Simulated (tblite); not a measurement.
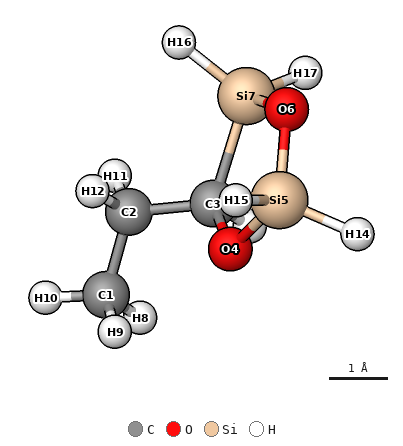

*The starting structure (ball-and-stick view, seen at a tilt; atoms are numbered from 1 in the order of the input).*

Bond lengths as drawn: C–C 1.52 to 1.53 Å, C–H 1.09 to 1.10 Å, C–O 1.48 Å, C–Si 1.97 Å, H–Si 1.48 to 1.50 Å and O–Si 1.69 to 1.70 Å.

## C₃H₁₀O₂Si₂: geometry relaxation

The run: geometry relaxation of C₃H₁₀O₂Si₂. Method and program: GFN2-xTB geometry optimisation, gas phase (tblite 0.8.0).

**Input file**
```
{"job": {"xc": "GFN2-xTB", "basis": "xTB", "kind": "relax"}, "charge": 0, "multiplicity": 1}
C      2.418200     0.391400    -0.276400
C      1.277200    -0.345200     0.418600
C     -0.012500    -0.327500    -0.379600
O     -0.457800     1.067400    -0.561400
Si    -2.084500     1.326700    -0.174500
O     -2.627700    -0.165200     0.416700
Si    -1.458400    -1.399200     0.422500
H      2.614500    -0.034000    -1.256800
H      2.173200     1.450400    -0.405300
H      3.325000     0.329000     0.319100
H      1.595200    -1.386400     0.605100
H      1.121100     0.114500     1.410300
H      0.141100    -0.735400    -1.375700
H     -2.825800     1.667100    -1.416700
H     -2.201800     2.373200     0.870500
H     -1.135900    -1.798400     1.831700
H     -1.868000    -2.516300    -0.457900
```

The first line tells a small driver script what to run in tblite; the rest is the geometry in Å.

Machine: 1 CPU thread, shared host.

Command:
```bash
OMP_NUM_THREADS=1 python <driver script> task.json out
```

**Log**
```
step      E/eV     max force
  0    -632.81723    2.273
  1    -632.98255    1.465
  2    -633.09394    0.727
  3    -633.11821    0.410
  4    -633.13303    0.175
  5    -633.13693    0.195
  6    -633.14761    0.285
  7    -633.15259    0.269
  8    -633.15856    0.159
  9    -633.16235    0.142
 10    -633.16499    0.095
 11    -633.16623    0.074
 12    -633.16711    0.080
 13    -633.16782    0.059
 14    -633.16828    0.047
 15    -633.16854    0.037
 16    -633.16854    0.037
 17    -633.16864    0.030
 18    -633.16887    0.028
 19    -633.16894    0.028
 20    -633.16920    0.032
 21    -633.16938    0.033
 22    -633.16962    0.042
 23    -633.16984    0.043
 24    -633.17012    0.048
 25    -633.17043    0.050
 26    -633.17077    0.044
 27    -633.17114    0.046
 28    -633.17155    0.059
 29    -633.17206    0.064
 30    -633.17270    0.067
 31    -633.17347    0.061
 32    -633.17428    0.073
 33    -633.17501    0.064
 34    -633.17558    0.056
 35    -633.17594    0.046
 36    -633.17621    0.042
 37    -633.17650    0.054
 38    -633.17682    0.052
 39    -633.17710    0.034
 40    -633.17729    0.032
 41    -633.17743    0.033
 42    -633.17757    0.031
 43    -633.17770    0.035
 44    -633.17780    0.027
 45    -633.17788    0.022
 46    -633.17796    0.029
 47    -633.17808    0.031
 48    -633.17821    0.026
 49    -633.17828    0.020
 50    -633.17834    0.019
 51    -633.17841    0.028
 52    -633.17851    0.037
 53    -633.17862    0.031
 54    -633.17872    0.021
 55    -633.17881    0.023
 56    -633.17892    0.027
 57    -633.17905    0.034
 58    -633.17919    0.029
 59    -633.17930    0.026
 60    -633.17938    0.020
 61    -633.17945    0.024
 62    -633.17950    0.015
 63    -633.17954    0.015
 64    -633.17957    0.012
 65    -633.17959    0.014
 66    -633.17960    0.010
 67    -633.17961    0.007
 68    -633.17962    0.006
 69    -633.17963    0.006
 70    -633.17963    0.006
 71    -633.17964    0.006
 72    -633.17965    0.006
 73    -633.17966    0.006
 74    -633.17967    0.007
 75    -633.17967    0.005
 76    -633.17968    0.006
 77    -633.17969    0.007
 78    -633.17970    0.007
 79    -633.17971    0.006
 80    -633.17971    0.006
 81    -633.17972    0.007
 82    -633.17972    0.008
 83    -633.17973    0.005
 84    -633.17973    0.003
```

**Trajectory as extended XYZ (Å, eV, eV/Å), 12 frames, from step=0 to step=84**
```
17
Properties=species:S:1:pos:R:3:forces:R:3 step=0 energy=-632.81723
C     2.4182    0.3914   -0.2764   -0.0090   0.3250  -0.0220
C     1.2772   -0.3452    0.4186    0.4400  -0.0450   0.4040
C    -0.0125   -0.3275   -0.3796   -0.8310   0.4800   0.3790
O    -0.4578    1.0674   -0.5614   -1.6170  -1.3950   0.7790
Si   -2.0845    1.3267   -0.1745    0.8190  -0.1230  -0.2540
O    -2.6277   -0.1652    0.4167    1.7030  -0.2040  -0.4480
Si   -1.4584   -1.3992    0.4225   -0.5590   1.2320   0.2160
H     2.6145   -0.0340   -1.2568   -0.0090  -0.0370  -0.0250
H     2.1732    1.4504   -0.4053   -0.0440  -0.2480   0.0020
H     3.3250    0.3290    0.3191    0.0530  -0.0300   0.0150
H     1.5952   -1.3864    0.6051   -0.2670   0.2290  -0.1750
H     1.1211    0.1145    1.4103   -0.1190  -0.0980  -0.3600
H     0.1411   -0.7354   -1.3757    0.3190   0.1440  -0.3010
H    -2.8258    1.6671   -1.4167    0.2310  -0.3000   0.4660
H    -2.2018    2.3732    0.8705    0.0870  -0.5590  -0.2760
H    -1.1359   -1.7984    1.8317   -0.2350   0.2380  -0.6500
H    -1.8680   -2.5163   -0.4579    0.0390   0.3920   0.2520
17
Properties=species:S:1:pos:R:3:forces:R:3 step=7 energy=-633.15259
C     2.4145    0.3982   -0.2771    0.0190   0.0130   0.0010
C     1.2803   -0.3409    0.4258    0.0540  -0.0170   0.0050
C    -0.0196   -0.3487   -0.3654   -0.0430   0.2470  -0.0970
O    -0.5013    0.9901   -0.5166   -0.0690   0.0850  -0.0100
Si   -2.0528    1.3170   -0.1863    0.0140   0.0100   0.0000
O    -2.5576   -0.1553    0.3974    0.0490   0.0620  -0.0340
Si   -1.4578   -1.3487    0.4215   -0.0760  -0.0120   0.1000
H     2.6108   -0.0369   -1.2554   -0.0330  -0.0040   0.0100
H     2.1590    1.4469   -0.4113   -0.0290  -0.0400  -0.0050
H     3.3262    0.3325    0.3140   -0.0080   0.0330  -0.0010
H     1.5628   -1.3828    0.5822    0.0630  -0.0500   0.0780
H     1.0983    0.1213    1.3985   -0.0060  -0.0370  -0.0090
H     0.1874   -0.7006   -1.3817    0.0890  -0.0550  -0.0690
H    -2.8210    1.6116   -1.3909    0.0390  -0.1190   0.0590
H    -2.1834    2.3028    0.8763    0.0540  -0.1190   0.0140
H    -1.1731   -1.7516    1.7894   -0.0150   0.0710   0.0940
H    -1.8795   -2.4429   -0.4303   -0.1010  -0.0660  -0.1350
17
Properties=species:S:1:pos:R:3:forces:R:3 step=15 energy=-633.16854
C     2.4131    0.3975   -0.2755   -0.0050   0.0130  -0.0020
C     1.2813   -0.3437    0.4270    0.0200  -0.0030   0.0210
C    -0.0148   -0.3392   -0.3776    0.0170   0.0080  -0.0070
O    -0.4943    0.9987   -0.5273   -0.0080  -0.0110   0.0010
Si   -2.0443    1.3151   -0.1851   -0.0040  -0.0070   0.0070
O    -2.5495   -0.1506    0.3959   -0.0170   0.0100   0.0000
Si   -1.4568   -1.3469    0.4167   -0.0140   0.0040  -0.0030
H     2.6041   -0.0416   -1.2529    0.0120  -0.0050   0.0120
H     2.1421    1.4404   -0.4157   -0.0090   0.0100  -0.0110
H     3.3276    0.3476    0.3123   -0.0160   0.0110  -0.0030
H     1.5665   -1.3846    0.5939    0.0100  -0.0250  -0.0010
H     1.0927    0.1143    1.3992   -0.0030   0.0210   0.0180
H     0.2141   -0.6907   -1.3919   -0.0080  -0.0320  -0.0170
H    -2.8237    1.5612   -1.3884    0.0070   0.0080   0.0230
H    -2.1597    2.2642    0.9076    0.0190  -0.0050  -0.0100
H    -1.1916   -1.7076    1.8038    0.0070   0.0080  -0.0180
H    -1.9137   -2.4220   -0.4520   -0.0090  -0.0060  -0.0100
17
Properties=species:S:1:pos:R:3:forces:R:3 step=22 energy=-633.16962
C     2.4104    0.4013   -0.2743    0.0060  -0.0030  -0.0070
C     1.2818   -0.3446    0.4298    0.0110   0.0080  -0.0110
C    -0.0140   -0.3456   -0.3779    0.0000   0.0180   0.0000
O    -0.4936    0.9919   -0.5303   -0.0150  -0.0080  -0.0130
Si   -2.0414    1.3124   -0.1820   -0.0020   0.0150  -0.0040
O    -2.5561   -0.1512    0.3965    0.0340   0.0160  -0.0190
Si   -1.4621   -1.3468    0.4109   -0.0070  -0.0230   0.0270
H     2.6093   -0.0444   -1.2470   -0.0010   0.0010  -0.0040
H     2.1348    1.4425   -0.4230   -0.0120  -0.0190  -0.0030
H     3.3242    0.3594    0.3152   -0.0180   0.0200   0.0120
H     1.5716   -1.3851    0.5963    0.0020   0.0100   0.0120
H     1.0933    0.1181    1.4010   -0.0170  -0.0180  -0.0120
H     0.2125   -0.7038   -1.3913    0.0180   0.0030   0.0050
H    -2.8239    1.5681   -1.3801   -0.0010   0.0040   0.0020
H    -2.1470    2.2653    0.9075    0.0170  -0.0060   0.0110
H    -1.1873   -1.7034    1.7955    0.0000  -0.0120   0.0170
H    -1.9196   -2.4219   -0.4567   -0.0150  -0.0050  -0.0130
17
Properties=species:S:1:pos:R:3:forces:R:3 step=30 energy=-633.17270
C     2.3979    0.4120   -0.2740   -0.0010   0.0020   0.0210
C     1.2790   -0.3471    0.4344   -0.0070   0.0240  -0.0400
C    -0.0113   -0.3674   -0.3846   -0.0090   0.0140  -0.0110
O    -0.4918    0.9677   -0.5647    0.0100  -0.0220  -0.0030
Si   -2.0249    1.3167   -0.1781    0.0290  -0.0290  -0.0040
O    -2.5482   -0.1482    0.3899    0.0150   0.0130   0.0280
Si   -1.4683   -1.3578    0.4056   -0.0090   0.0060   0.0200
H     2.6324   -0.0545   -1.2304   -0.0200   0.0090   0.0530
H     2.0907    1.4390   -0.4590   -0.0080  -0.0340  -0.0010
H     3.2981    0.4203    0.3375   -0.0020   0.0090  -0.0110
H     1.5868   -1.3819    0.6125   -0.0340   0.0490  -0.0010
H     1.0748    0.1221    1.4006    0.0100  -0.0260  -0.0450
H     0.2275   -0.7403   -1.3895    0.0110   0.0080  -0.0020
H    -2.8299    1.6000   -1.3558    0.0220   0.0010   0.0240
H    -2.0841    2.2606    0.9260    0.0020  -0.0330  -0.0170
H    -1.1815   -1.7131    1.7922   -0.0310  -0.0090  -0.0590
H    -1.9542   -2.4160   -0.4726    0.0210   0.0200   0.0470
17
Properties=species:S:1:pos:R:3:forces:R:3 step=38 energy=-633.17682
C     2.3775    0.4315   -0.2676   -0.0240  -0.0100   0.0140
C     1.2684   -0.3449    0.4342   -0.0220  -0.0010  -0.0050
C    -0.0062   -0.3970   -0.4078   -0.0170  -0.0060   0.0020
O    -0.4843    0.9311   -0.6320    0.0070  -0.0210  -0.0140
Si   -1.9867    1.3173   -0.1726    0.0050  -0.0090   0.0110
O    -2.5295   -0.1336    0.4073    0.0200  -0.0130   0.0150
Si   -1.4739   -1.3635    0.3958    0.0020  -0.0230   0.0170
H     2.6644   -0.0715   -1.1892    0.0150   0.0150   0.0110
H     2.0201    1.4278   -0.5148    0.0180   0.0100  -0.0100
H     3.2535    0.5201    0.3710    0.0000  -0.0130  -0.0040
H     1.5912   -1.3702    0.6315   -0.0080   0.0100  -0.0020
H     1.0384    0.1298    1.3906   -0.0050   0.0050  -0.0120
H     0.2554   -0.7940   -1.3975   -0.0090   0.0030   0.0010
H    -2.8229    1.6471   -1.3110   -0.0050   0.0000  -0.0320
H    -1.9850    2.2349    0.9513    0.0040   0.0390   0.0340
H    -1.1908   -1.7440    1.7749    0.0000   0.0070  -0.0340
H    -1.9966   -2.4089   -0.4741    0.0170   0.0060   0.0070
17
Properties=species:S:1:pos:R:3:forces:R:3 step=45 energy=-633.17788
C     2.3699    0.4379   -0.2645    0.0040  -0.0080  -0.0010
C     1.2600   -0.3425    0.4318   -0.0080   0.0020  -0.0020
C    -0.0088   -0.4072   -0.4176   -0.0020   0.0060  -0.0040
O    -0.4888    0.9167   -0.6569    0.0140   0.0090  -0.0080
Si   -1.9765    1.3207   -0.1653    0.0110  -0.0190  -0.0030
O    -2.5178   -0.1278    0.4230   -0.0150  -0.0110   0.0110
Si   -1.4752   -1.3684    0.3924    0.0010   0.0000   0.0100
H     2.6781   -0.0729   -1.1745   -0.0010   0.0020  -0.0090
H     2.0082    1.4279   -0.5317    0.0120  -0.0080   0.0110
H     3.2374    0.5419    0.3836   -0.0100  -0.0010   0.0090
H     1.5874   -1.3647    0.6368    0.0000   0.0100   0.0000
H     1.0207    0.1359    1.3839   -0.0100   0.0060  -0.0060
H     0.2586   -0.8122   -1.4021   -0.0030   0.0030  -0.0010
H    -2.8142    1.6565   -1.3023   -0.0080   0.0030   0.0060
H    -1.9544    2.2372    0.9629    0.0030   0.0030  -0.0120
H    -1.1893   -1.7551    1.7669    0.0130  -0.0060   0.0040
H    -2.0021   -2.4120   -0.4762   -0.0030   0.0100  -0.0060
17
Properties=species:S:1:pos:R:3:forces:R:3 step=53 energy=-633.17862
C     2.3670    0.4398   -0.2609    0.0020   0.0020   0.0040
C     1.2517   -0.3393    0.4276    0.0000   0.0080   0.0030
C    -0.0115   -0.4145   -0.4279    0.0130   0.0060  -0.0100
O    -0.4925    0.9066   -0.6773   -0.0010   0.0040  -0.0070
Si   -1.9701    1.3175   -0.1630    0.0030   0.0090  -0.0010
O    -2.5093   -0.1260    0.4402   -0.0160   0.0060   0.0090
Si   -1.4737   -1.3717    0.3942    0.0140   0.0170  -0.0220
H     2.6877   -0.0739   -1.1653    0.0030   0.0040   0.0090
H     2.0084    1.4286   -0.5358   -0.0020  -0.0050   0.0010
H     3.2233    0.5495    0.4010    0.0070  -0.0110  -0.0100
H     1.5825   -1.3580    0.6439   -0.0080   0.0100   0.0080
H     0.9993    0.1482    1.3717    0.0060  -0.0080   0.0110
H     0.2583   -0.8244   -1.4092    0.0060  -0.0090  -0.0040
H    -2.8184    1.6619   -1.2889   -0.0170  -0.0100   0.0010
H    -1.9276    2.2398    0.9595    0.0020   0.0010   0.0030
H    -1.1729   -1.7685    1.7617    0.0080  -0.0070   0.0160
H    -2.0091   -2.4035   -0.4814   -0.0200  -0.0180  -0.0100
17
Properties=species:S:1:pos:R:3:forces:R:3 step=61 energy=-633.17945
C     2.3696    0.4393   -0.2539   -0.0020   0.0000  -0.0030
C     1.2440   -0.3323    0.4263    0.0030   0.0000   0.0030
C    -0.0124   -0.4144   -0.4403    0.0110  -0.0030   0.0070
O    -0.4997    0.9027   -0.7002   -0.0060  -0.0130   0.0010
Si   -1.9695    1.3169   -0.1645    0.0080   0.0040   0.0040
O    -2.4982   -0.1214    0.4607   -0.0090   0.0010  -0.0010
Si   -1.4702   -1.3723    0.3900    0.0130   0.0130  -0.0150
H     2.6930   -0.0739   -1.1575   -0.0130  -0.0020   0.0000
H     2.0192    1.4311   -0.5281    0.0090   0.0010  -0.0010
H     3.2251    0.5389    0.4111   -0.0120   0.0010   0.0010
H     1.5700   -1.3496    0.6549    0.0000  -0.0030  -0.0070
H     0.9837    0.1597    1.3661   -0.0010   0.0070  -0.0050
H     0.2637   -0.8311   -1.4173    0.0090   0.0090   0.0100
H    -2.8428    1.6497   -1.2756    0.0020  -0.0080   0.0060
H    -1.9083    2.2454    0.9523    0.0000   0.0050  -0.0030
H    -1.1493   -1.7806    1.7501   -0.0030  -0.0050   0.0070
H    -2.0249   -2.3962   -0.4841   -0.0090  -0.0060  -0.0030
17
Properties=species:S:1:pos:R:3:forces:R:3 step=68 energy=-633.17962
C     2.3676    0.4407   -0.2525    0.0000   0.0020  -0.0020
C     1.2417   -0.3302    0.4270   -0.0020   0.0000   0.0020
C    -0.0113   -0.4170   -0.4433   -0.0010  -0.0010   0.0010
O    -0.5012    0.8979   -0.7092   -0.0010  -0.0010   0.0040
Si   -1.9658    1.3167   -0.1629   -0.0010   0.0000   0.0000
O    -2.4949   -0.1204    0.4650    0.0030   0.0020   0.0030
Si   -1.4699   -1.3734    0.3870    0.0020   0.0020  -0.0040
H     2.6928   -0.0755   -1.1534   -0.0010  -0.0030  -0.0040
H     2.0189    1.4317   -0.5312   -0.0030   0.0050  -0.0010
H     3.2200    0.5432    0.4154    0.0050  -0.0010   0.0000
H     1.5685   -1.3468    0.6574    0.0020   0.0000   0.0030
H     0.9784    0.1644    1.3645   -0.0020   0.0020   0.0030
H     0.2712   -0.8349   -1.4176   -0.0020   0.0010   0.0010
H    -2.8469    1.6477   -1.2679    0.0030  -0.0010   0.0000
H    -1.8964    2.2475    0.9518    0.0020  -0.0030  -0.0050
H    -1.1459   -1.7856    1.7456   -0.0020  -0.0030   0.0010
H    -2.0339   -2.3940   -0.4856   -0.0010  -0.0010  -0.0030
17
Properties=species:S:1:pos:R:3:forces:R:3 step=76 energy=-633.17968
C     2.3669    0.4416   -0.2528   -0.0010  -0.0020   0.0010
C     1.2413   -0.3285    0.4284   -0.0050  -0.0030   0.0010
C    -0.0107   -0.4180   -0.4430   -0.0040  -0.0010  -0.0020
O    -0.5009    0.8965   -0.7097   -0.0030   0.0000   0.0000
Si   -1.9649    1.3158   -0.1623    0.0010   0.0040   0.0010
O    -2.4924   -0.1201    0.4693    0.0000   0.0040  -0.0030
Si   -1.4699   -1.3750    0.3858    0.0000   0.0050  -0.0010
H     2.6898   -0.0761   -1.1537    0.0000   0.0020  -0.0030
H     2.0186    1.4328   -0.5316    0.0000  -0.0010   0.0010
H     3.2205    0.5430    0.4138    0.0030   0.0030  -0.0010
H     1.5693   -1.3441    0.6615    0.0010  -0.0030   0.0020
H     0.9755    0.1674    1.3645    0.0040   0.0050   0.0010
H     0.2726   -0.8351   -1.4173    0.0020  -0.0050   0.0010
H    -2.8466    1.6459   -1.2674    0.0030  -0.0030   0.0030
H    -1.8914    2.2490    0.9499   -0.0030  -0.0020  -0.0020
H    -1.1476   -1.7908    1.7436    0.0010  -0.0050   0.0020
H    -2.0371   -2.3922   -0.4889    0.0020   0.0020  -0.0020
17
Properties=species:S:1:pos:R:3:forces:R:3 step=84 energy=-633.17973
C     2.3660    0.4418   -0.2534    0.0010   0.0000   0.0010
C     1.2410   -0.3273    0.4301    0.0000   0.0000   0.0000
C    -0.0104   -0.4193   -0.4420    0.0000   0.0020   0.0000
O    -0.5006    0.8946   -0.7111   -0.0020   0.0020  -0.0010
Si   -1.9632    1.3160   -0.1619    0.0000  -0.0010   0.0000
O    -2.4909   -0.1187    0.4726    0.0020  -0.0010   0.0020
Si   -1.4707   -1.3752    0.3856    0.0000  -0.0010   0.0000
H     2.6868   -0.0755   -1.1555   -0.0020   0.0010   0.0010
H     2.0175    1.4333   -0.5309    0.0000  -0.0010  -0.0020
H     3.2215    0.5432    0.4109    0.0000  -0.0010   0.0010
H     1.5692   -1.3421    0.6668    0.0020  -0.0010  -0.0010
H     0.9753    0.1721    1.3645    0.0010   0.0000   0.0000
H     0.2743   -0.8382   -1.4152    0.0000  -0.0020   0.0020
H    -2.8460    1.6434   -1.2666    0.0000   0.0020   0.0000
H    -1.8889    2.2508    0.9489   -0.0010  -0.0020  -0.0010
H    -1.1493   -1.7986    1.7413   -0.0010   0.0010   0.0000
H    -2.0385   -2.3883   -0.4938    0.0000   0.0010  -0.0010
```

**Key numbers**

- outcome: converged
- total energy: −633.1797 eV
- wall time: 0.61 s
- peak memory: 0.94 GiB

Hardware: one thread of AMD EPYC 7B13. The machine was shared with other jobs.
